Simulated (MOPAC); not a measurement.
# C7H10ClF3 (SMILES CC(C)(C)C(Cl)C(F)=C(F)F) at AM1

Aim: the electrostatic solvation energy at fixed shape (COSMO, ethanol) of C7H10ClF3 at AM1, from 2 runs. 

Program for the calculation: MOPAC 23.2.5.

7 further runs of the same task are left out: 5 that didn't finish, 2 set aside as unsound or not needed.

### Step 1. The molecule

C7H10ClF3: 21 atoms, total charge 0, spin state singlet. SMILES: `CC(C)(C)C(Cl)C(F)=C(F)F`. The shape comes from a force field and isn't a relaxed structure. This is one conformer, not always the lowest.

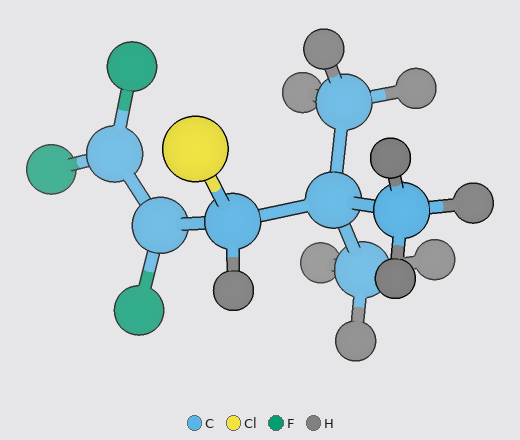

Viewed from a chosen angle; carbon blue, chlorine yellow, fluorine teal, hydrogen grey.

### Step 2. Energy and forces at AM1

Contents of calc.mop:

```
am1 disp 1scf gradients bonds threads=1 aux(precision=6)
C7H10ClF3 gradient

C     -1.451500 +1     1.154100 +1    -1.074900 +1
C     -0.588100 +1     0.214100 +1    -0.203400 +1
C     -1.202600 +1    -1.200300 +1    -0.303700 +1
C     -0.695500 +1     0.682300 +1     1.260400 +1
C      0.887400 +1     0.189900 +1    -0.729800 +1
Cl     1.651000 +1     1.819200 +1    -0.768400 +1
C      1.804000 +1    -0.815100 +1    -0.078000 +1
F      1.963200 +1    -1.996500 +1    -0.727200 +1
C      2.481900 +1    -0.660300 +1     1.065200 +1
F      2.370900 +1     0.467100 +1     1.797100 +1
F      3.267000 +1    -1.663600 +1     1.512400 +1
H     -1.148500 +1     2.201300 +1    -0.973600 +1
H     -2.508200 +1     1.098600 +1    -0.787900 +1
H     -1.383800 +1     0.882800 +1    -2.134400 +1
H     -1.142600 +1    -1.584100 +1    -1.328400 +1
H     -0.692900 +1    -1.912600 +1     0.353900 +1
H     -2.259900 +1    -1.193900 +1    -0.014000 +1
H     -0.188800 +1    -0.005000 +1     1.944900 +1
H     -0.268100 +1     1.680100 +1     1.402000 +1
H     -1.743900 +1     0.731800 +1     1.578100 +1
H      0.849300 +1    -0.089900 +1    -1.790400 +1
```

The run is started by

```sh
$ mopac calc.mop
```

calc.out, shortened:

```text
MOPAC v23.2.5
AM1 CALCULATION RESULTS
[...]
           Empirical Formula: C7 H10 Cl F3  =    21 atoms
      MOLECULAR POINT GROUP   :   C1
[...]
     SCF FIELD WAS ACHIEVED
[...]
                              SUM =       -143.37045 KCAL/MOL = FINAL HEAT OF FORMATION
          TOTAL ENERGY            =      -2863.14372 EV
          ELECTRONIC ENERGY       =     -12272.01475 EV
          CORE-CORE REPULSION     =       9408.87104 EV
          COSMO AREA              =        188.41 SQUARE ANGSTROMS
          COSMO VOLUME            =        207.86 CUBIC ANGSTROMS
          GRADIENT NORM           =        123.73354          =       27.00087 PER ATOM
          IONIZATION POTENTIAL    =         10.077711 EV
          HOMO LUMO ENERGIES (EV) =        -10.078 -0.288
          NO. OF FILLED LEVELS    =         33
          MOLECULAR WEIGHT        =        186.6042         POINT GROUP:  C1
[...]
                             CARTESIAN COORDINATES
   1    C       -1.451500000     1.154100000    -1.074900000
   2    C       -0.588100000     0.214100000    -0.203400000
   3    C       -1.202600000    -1.200300000    -0.303700000
   4    C       -0.695500000     0.682300000     1.260400000
   5    C        0.887400000     0.189900000    -0.729800000
   6   Cl        1.651000000     1.819200000    -0.768400000
   7    C        1.804000000    -0.815100000    -0.078000000
   8    F        1.963200000    -1.996500000    -0.727200000
   9    C        2.481900000    -0.660300000     1.065200000
  10    F        2.370900000     0.467100000     1.797100000
  11    F        3.267000000    -1.663600000     1.512400000
  12    H       -1.148500000     2.201300000    -0.973600000
  13    H       -2.508200000     1.098600000    -0.787900000
[...]
              NET ATOMIC CHARGES AND DIPOLE CONTRIBUTIONS
  ATOM NO.   TYPE          CHARGE      No. of ELECS.   s-Pop       p-Pop
    1          C          -0.206931        4.2069     1.22309     2.98384
    2          C          -0.036987        4.0370     1.21635     2.82063
    3          C          -0.208867        4.2089     1.22338     2.98548
    4          C          -0.207957        4.2080     1.22150     2.98646
    5          C          -0.010102        4.0101     1.23501     2.77510
    6         Cl          -0.099369        7.0994     1.98763     5.11174
    7          C          -0.034021        4.0340     1.19809     2.83593
    8          F          -0.087790        7.0878     1.91810     5.16969
    9          C           0.181550        3.8184     1.16563     2.65282
   10          F          -0.070501        7.0705     1.91751     5.15299
   11          F          -0.077430        7.0774     1.91802     5.15941
   12          H           0.087575        0.9124     0.91242
[...]
 DIPOLE           X         Y         Z       TOTAL
 POINT-CHG.    -2.268     0.127    -0.411     2.309
 HYBRID         0.265    -0.179     0.124     0.343
 SUM           -2.003    -0.051    -0.287     2.024
[...]
 * JOB ENDED NORMALLY *
[...]
```

Run time: 0.06 s. Hardware: 1 thread of Arm Neoverse N1, shared host.

### Step 3. The energy at AM1 (COSMO ethanol)

calc.mop: that of step 2 with these lines changed.

```diff
@@ -1,3 +1,3 @@
-am1 disp 1scf gradients bonds threads=1 aux(precision=6)
-C7H10ClF3 gradient
+AM1 1SCF EPS=24.9 SINGLET AUX(PRECISION=9) THREADS=1
+AM1 energy
```

The run is started by

```sh
$ mopac calc.mop
```

calc.out, shortened:

```text
MOPAC v23.2.5
AM1 CALCULATION RESULTS
[...]
           Empirical Formula: C7 H10 Cl F3  =    21 atoms
      MOLECULAR POINT GROUP   :   C1
[...]
     SCF FIELD WAS ACHIEVED
[...]
          FINAL HEAT OF FORMATION =       -145.17421 KCAL/MOL =    -607.40891 KJ/MOL
          VAN DER WAALS AREA      =        188.41 SQUARE ANGSTROMS
          DIELECTRIC ENERGY       =         -0.08581 EV
          COSMO AREA              =        188.41 SQUARE ANGSTROMS
          COSMO VOLUME            =        207.86 CUBIC ANGSTROMS
          IONIZATION POTENTIAL    =         10.119387 EV
          HOMO LUMO ENERGIES (EV) =        -10.119 -0.315
          NO. OF FILLED LEVELS    =         33
          MOLECULAR WEIGHT        =        186.6042         POINT GROUP:  C1
[...]
              NET ATOMIC CHARGES AND DIPOLE CONTRIBUTIONS
  ATOM NO.   TYPE          CHARGE      No. of ELECS.   s-Pop       p-Pop
    1          C          -0.211901        4.2119     1.22358     2.98832
    2          C          -0.035526        4.0355     1.21640     2.81913
    3          C          -0.213324        4.2133     1.22378     2.98954
    4          C          -0.212594        4.2126     1.22203     2.99056
    5          C          -0.011017        4.0110     1.23720     2.77382
    6         Cl          -0.119864        7.1199     1.98736     5.13250
    7          C          -0.027547        4.0275     1.19811     2.82944
    8          F          -0.095807        7.0958     1.91754     5.17826
    9          C           0.188522        3.8115     1.16404     2.64744
   10          F          -0.075489        7.0755     1.91705     5.15844
   11          F          -0.084476        7.0845     1.91751     5.16696
   12          H           0.083933        0.9161     0.91607
[...]
 DIPOLE           X         Y         Z       TOTAL
 POINT-CHG.    -2.640    -0.066    -0.577     2.703
 HYBRID         0.332    -0.155     0.171     0.405
 SUM           -2.308    -0.222    -0.406     2.354
[...]
 * JOB ENDED NORMALLY *
[...]
```

It took 0.06 s on 1 thread of Arm Neoverse N1, shared host.

### Step 4. Summary of results

Level: AM1.

```
                                            quantity            value
                             gas phase: total energy    -105.21859 Eh
                            gas phase: dipole moment           2.02 D
                              gas phase: HOMO energy        -10.08 eV
                              gas phase: LUMO energy         -0.29 eV
                            gas phase: HOMO–LUMO gap          9.79 eV
gas phase: heat of formation at this unrelaxed shape  -143.4 kcal/mol
                 gas phase: largest force on an atom       2.765 eV/Å
                       COSMO, ethanol: dipole moment           2.35 D
                         COSMO, ethanol: HOMO energy        -10.12 eV
                         COSMO, ethanol: LUMO energy         -0.32 eV
                       COSMO, ethanol: HOMO–LUMO gap          9.80 eV
                   COSMO, ethanol: heat of formation  -145.2 kcal/mol
    energy change from gas to solvent at fixed shape        -0.078 eV
```

What this shows: The solvent model (COSMO, ethanol) lowers the energy by 0.08 eV (−7.5 kJ/mol) at the same shape. It holds the electrostatic part alone, without cavity or dispersion terms. The largest force (gas phase) is 2.77 eV/Å: the shape isn't a stationary point for this species at this level.
